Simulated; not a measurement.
Geometry relaxation, with input and output: C₂H₆BNS (part 2 of 2)

The same run, continued: C₂H₆BNS; RKS B3LYP/def2-SVP. It belongs to a series of runs on one base structure; here: end point B relaxed.

Geometry of the input (Å):
```
B  -1.4302  -0.1737  0.2246
C  0.0813  0.1536  0.0474
N  0.9381  -0.1628  1.1478
C  0.7729  0.0516  -1.2811
S  0.4783  1.7778  -0.7261
H  -1.9373  -0.2878  1.2860
H  -2.1650  -0.1176  -0.7254
H  1.6081  -0.9005  0.8962
H  1.5086  0.7074  1.4661
H  1.7661  -0.2732  -1.2667
H  0.0087  -0.2282  -2.0926
```

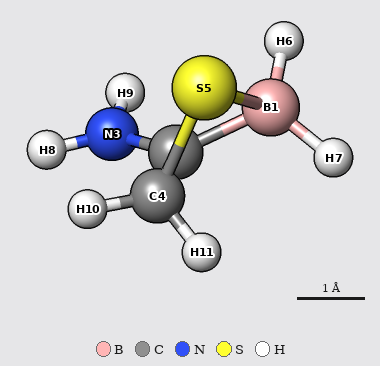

Figure 1. The geometry at step 12 of the log (ball-and-stick view, seen at a tilt; atoms are numbered from 1 in the order of the input).

Trajectory as extended XYZ, continued:
```
11
Properties=species:S:1:pos:R:3:forces:R:3 step=7 energy=-15166.60715
B    -1.3423    0.1085    0.1941    0.0335   0.2884  -0.1590
C     0.1780   -0.1857    0.0687    0.1645  -0.4856   0.5413
N     1.0632   -0.4673    1.1062    0.3545   0.9290   0.1969
C     0.6731   -0.0054   -1.3024    0.1551  -0.0499  -0.1913
S     0.0281    1.6309   -0.7330   -0.1895   0.2944  -0.0828
H    -1.8068    0.3800    1.2817    0.0865   0.0565  -0.1308
H    -2.0609   -0.1715   -0.7417    0.0500  -0.0492   0.1808
H     2.0453   -0.5169    0.8009   -0.3819   0.1355   0.1702
H     0.9908    0.2140    1.8947   -0.1460  -1.0268  -0.5560
H     1.7643   -0.0207   -1.4547   -0.1292  -0.0295  -0.0184
H     0.0967   -0.4192   -2.1381    0.0024  -0.0627   0.0490
11
Properties=species:S:1:pos:R:3:forces:R:3 step=8 energy=-15166.75525
B    -1.3121    0.1679    0.1765    0.5331   0.3198   0.1443
C     0.1948   -0.2281    0.0714    0.2346  -0.1464   0.0799
N     1.0889   -0.4805    1.0760   -0.0304   1.0833   0.7270
C     0.6685   -0.0156   -1.3077   -0.0052   0.3722   0.2043
S    -0.0395    1.6586   -0.7597   -0.0078  -0.5221  -0.2276
H    -1.7622    0.4586    1.2477   -0.0563   0.1446   0.2569
H    -2.0352   -0.1900   -0.6921   -0.3424  -0.2038  -0.3588
H     2.0800   -0.4166    0.8100   -0.3655   0.0320   0.1807
H     0.8949    0.0575    1.9609    0.1522  -1.0896  -1.0019
H     1.7565   -0.0087   -1.4759   -0.0695   0.0029  -0.0397
H     0.0951   -0.4566   -2.1308   -0.0429   0.0069   0.0348
11
Properties=species:S:1:pos:R:3:forces:R:3 step=9 energy=-15166.84901
B    -1.2831    0.2106    0.1742   -0.0094  -0.0243  -0.1039
C     0.2129   -0.2433    0.0684    0.0452  -0.2709  -0.0009
N     1.1035   -0.4744    1.0537    0.0462   0.8473   1.4128
C     0.6673   -0.0015   -1.3112    0.1629  -0.3874  -0.2353
S    -0.0706    1.5933   -0.8177   -0.2717   0.9417   0.0111
H    -1.7162    0.5511    1.2516    0.0450   0.0487   0.0330
H    -2.0398   -0.2149   -0.6679   -0.0610  -0.0539   0.0684
H     2.0981   -0.3147    0.8363   -0.4820  -0.1213   0.2303
H     0.8139   -0.1167    2.0075    0.4834  -0.7863  -1.3891
H     1.7515    0.0231   -1.4975   -0.0231  -0.0379  -0.0404
H     0.0922   -0.4658   -2.1211    0.0643  -0.1556   0.0140
11
Properties=species:S:1:pos:R:3:forces:R:3 step=10 energy=-15166.96856
B    -1.2605    0.2469    0.1548   -0.1834   0.1567   0.0083
C     0.2345   -0.2347    0.0609    0.3748   0.0380   0.5658
N     1.1058   -0.4340    1.0627   -0.0864   0.1462  -0.3428
C     0.6678    0.0325   -1.3207    0.1351  -0.0327  -0.0099
S    -0.1953    1.6325   -0.9271    0.0120   0.0580  -0.1254
H    -1.6546    0.6825    1.2109   -0.0423  -0.1155   0.1708
H    -2.0560   -0.2742   -0.5924   -0.0353  -0.0838   0.0049
H     2.1137   -0.3767    0.9093   -0.2128  -0.0319   0.0133
H     0.7915   -0.3149    2.0231   -0.0346  -0.0614  -0.1310
H     1.7435    0.1358   -1.5197    0.0683  -0.1063  -0.0408
H     0.1391   -0.5491   -2.0854    0.0046   0.0327  -0.1134
11
Properties=species:S:1:pos:R:3:forces:R:3 step=11 energy=-15166.82262 accepted=F
B    -1.2818    0.3376    0.1668    0.9220  -0.4639  -0.0780
C     0.2544   -0.0860    0.0727   -1.0013  -0.9899  -1.1280
N     1.0768   -0.4006    1.0389    0.7328   0.1421   0.9701
C     0.7002    0.0603   -1.3278   -0.1603   0.1957  -0.0974
S    -0.2210    1.6652   -1.0668   -0.1807   0.3162   0.0602
H    -1.6535    0.6897    1.2637   -0.0068   0.3219  -0.0183
H    -2.0241   -0.3903   -0.4512   -0.1548   0.2263  -0.2887
H     2.0864   -0.4088    0.9288    0.0414  -0.0948  -0.0319
H     0.7127   -0.4733    1.9808    0.0538   0.1750   0.1661
H     1.7872    0.1161   -1.5452   -0.2400   0.1563   0.1940
H     0.1923   -0.5632   -2.0844   -0.0062   0.0151   0.2518
11
Properties=species:S:1:pos:R:3:forces:R:3 step=12 energy=-15166.98578
B    -1.2613    0.2817    0.1560   -0.0284  -0.0692   0.0006
C     0.2411   -0.2012    0.0620   -0.0234  -0.0019   0.0145
N     1.0969   -0.4034    1.0554    0.1047   0.0044   0.2002
C     0.6798    0.0466   -1.3241   -0.0225   0.0534  -0.0205
S    -0.2251    1.6542   -1.0019    0.0089  -0.1488   0.0152
H    -1.6400    0.6803    1.2390    0.0035   0.0147  -0.0032
H    -2.0621   -0.3071   -0.5443    0.0474   0.0718   0.0101
H     2.1071   -0.4099    0.9216   -0.1307  -0.0067  -0.0412
H     0.7651   -0.3746    2.0186    0.0155   0.0368  -0.1964
H     1.7595    0.1401   -1.5198   -0.0012  -0.0139   0.0036
H     0.1685   -0.5602   -2.0861    0.0263   0.0594   0.0172
11
Properties=species:S:1:pos:R:3:forces:R:3 step=13 energy=-15166.98625
B    -1.2654    0.2747    0.1581    0.0193  -0.0501   0.0002
C     0.2392   -0.1994    0.0645   -0.0870   0.0128  -0.0643
N     1.0997   -0.3799    1.0560    0.0283  -0.1326   0.2314
C     0.6803    0.0425   -1.3222   -0.0154   0.0463  -0.0197
S    -0.2150    1.6499   -0.9827   -0.0092  -0.0591  -0.0500
H    -1.6502    0.6680    1.2405    0.0053   0.0160  -0.0049
H    -2.0592   -0.3038   -0.5562    0.0266   0.0505   0.0086
H     2.1029   -0.4259    0.9089    0.0279   0.0430  -0.0178
H     0.7712   -0.3554    2.0183    0.0196   0.0362  -0.1224
H     1.7607    0.1280   -1.5193   -0.0122   0.0089   0.0234
H     0.1654   -0.5522   -2.0897   -0.0031   0.0281   0.0154
11
Properties=species:S:1:pos:R:3:forces:R:3 step=14 energy=-15166.98914
B    -1.2652    0.2685    0.1623   -0.0012  -0.0096  -0.0293
C     0.2363   -0.2087    0.0630    0.0064  -0.0480   0.0200
N     1.0981   -0.4064    1.0560    0.0665   0.0216  -0.0873
C     0.6798    0.0384   -1.3221   -0.0158   0.0082  -0.0042
S    -0.2101    1.6425   -0.9786    0.0091   0.0284   0.0113
H    -1.6488    0.6621    1.2447    0.0081   0.0059   0.0018
H    -2.0623   -0.2865   -0.5638    0.0038  -0.0021   0.0200
H     2.1043   -0.3966    0.9096   -0.0391  -0.0068  -0.0073
H     0.7738   -0.3420    2.0136   -0.0479   0.0085   0.0654
H     1.7609    0.1215   -1.5137   -0.0001   0.0040   0.0024
H     0.1628   -0.5462   -2.0948    0.0101  -0.0101   0.0072
11
Properties=species:S:1:pos:R:3:forces:R:3 step=15 energy=-15166.98947
B    -1.2631    0.2689    0.1617   -0.0167   0.0028   0.0023
C     0.2367   -0.2110    0.0606    0.0243  -0.0032   0.0390
N     1.0967   -0.4045    1.0549   -0.0187   0.0003  -0.0275
C     0.6803    0.0422   -1.3232    0.0205  -0.0333  -0.0250
S    -0.2142    1.6427   -0.9818   -0.0055   0.0194  -0.0038
H    -1.6411    0.6668    1.2450    0.0066  -0.0026   0.0034
H    -2.0646   -0.2919   -0.5535   -0.0072   0.0003  -0.0085
H     2.1022   -0.4056    0.9101    0.0017   0.0063   0.0014
H     0.7650   -0.3409    2.0116    0.0045  -0.0032   0.0112
H     1.7619    0.1283   -1.5132   -0.0085   0.0049   0.0065
H     0.1698   -0.5484   -2.0960   -0.0009   0.0082   0.0011
11
Properties=species:S:1:pos:R:3:forces:R:3 step=16 energy=-15166.98950
B    -1.2643    0.2686    0.1609    0.0091  -0.0028   0.0099
C     0.2367   -0.2113    0.0617   -0.0171  -0.0049  -0.0265
N     1.0970   -0.4047    1.0551    0.0033   0.0037   0.0071
C     0.6800    0.0391   -1.3230    0.0106   0.0131   0.0070
S    -0.2109    1.6436   -0.9806   -0.0022  -0.0103   0.0074
H    -1.6400    0.6623    1.2465   -0.0053   0.0063  -0.0038
H    -2.0659   -0.2878   -0.5581    0.0015   0.0001   0.0041
H     2.1026   -0.3963    0.9100   -0.0049  -0.0059   0.0021
H     0.7663   -0.3432    2.0127    0.0037   0.0041  -0.0043
H     1.7614    0.1241   -1.5127    0.0024   0.0013  -0.0028
H     0.1667   -0.5477   -2.0962   -0.0010  -0.0048  -0.0001
11
Properties=species:S:1:pos:R:3:forces:R:3 step=17 energy=-15166.98956
B    -1.2642    0.2684    0.1618   -0.0016  -0.0020  -0.0071
C     0.2361   -0.2120    0.0604   -0.0007  -0.0028  -0.0008
N     1.0959   -0.4048    1.0543    0.0134  -0.0012   0.0137
C     0.6811    0.0400   -1.3235   -0.0051  -0.0028  -0.0017
S    -0.2129    1.6422   -0.9809   -0.0003   0.0059  -0.0027
H    -1.6391    0.6650    1.2464   -0.0019   0.0007   0.0036
H    -2.0672   -0.2892   -0.5548    0.0000   0.0009   0.0010
H     2.1016   -0.4004    0.9099   -0.0030  -0.0002  -0.0034
H     0.7659   -0.3414    2.0120   -0.0030  -0.0002  -0.0042
H     1.7624    0.1269   -1.5119    0.0027   0.0008   0.0008
H     0.1700   -0.5481   -2.0976   -0.0004   0.0010   0.0009
```

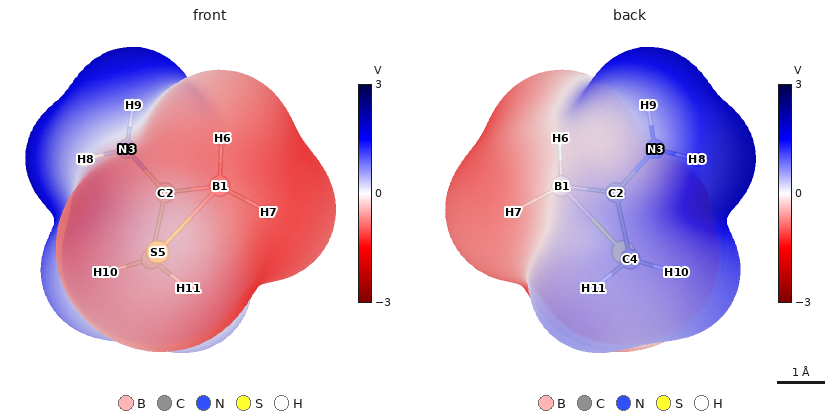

Figure 2. The molecular electrostatic potential painted on the density surface at 0.001 e/bohr³, seen at a tilt and from behind; red is negative and blue positive. A positive charge is drawn to the negative regions and a negative charge to the positive ones.

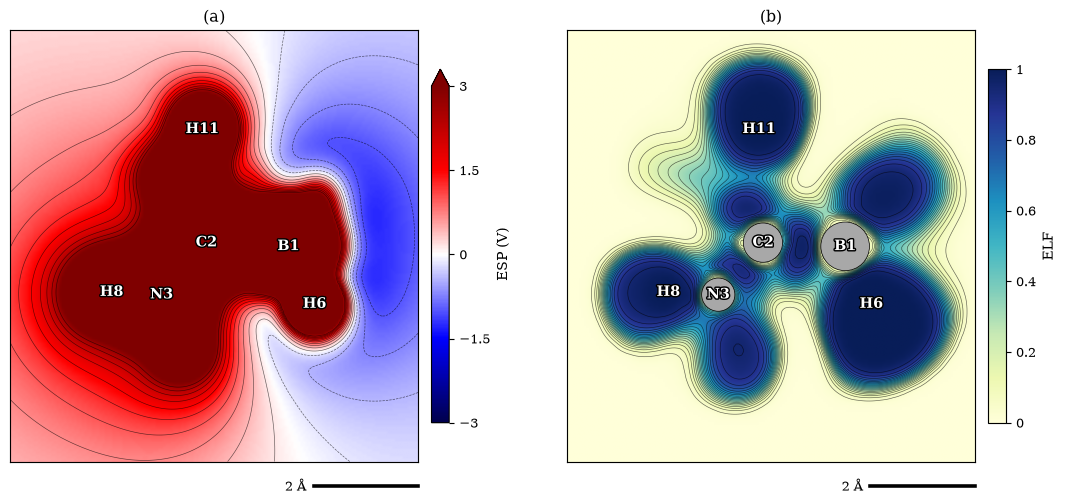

Figure 3. (a) molecular electrostatic potential; (b) electron localisation function on the plane of atoms C2, B1 and H6. Grey discs, where drawn, cover atomic cores. Atoms in the plane: B, C, N and H. N–H (1.02 Å): the ELF climbs to about 1 towards the hydrogen, as it does in any bond to H; a covalent bond by its length.

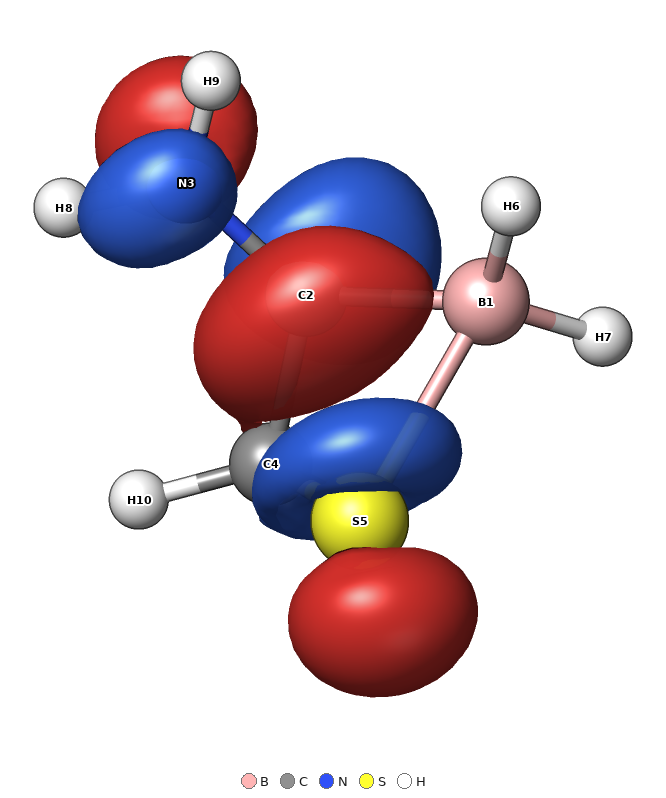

Figure 4. The LUMO at ±0.15 Å⁻³ᐟ² (red and blue are the two phases), seen at an oblique angle. Its weight (Hirshfeld) is mainly on C2 (40 %), S5 (25 %) and N3 (15 %). Its energy is −0.69 eV.

Summary:

| quantity | value |
| --- | --- |
| outcome | converged |
| total energy | −15166.9898 eV |
| mean-field energy | −15166.9898 eV |
| largest force (length of the vector) at the end | 0.019 eV/Å |
| wall time | 29 s (CPU time 56 s) |
| peak memory | 0.24 GiB |

Hardware used: 2 threads of Intel Xeon Platinum 8581C (Emerald Rapids). The host was shared with other jobs. The program was a development build.
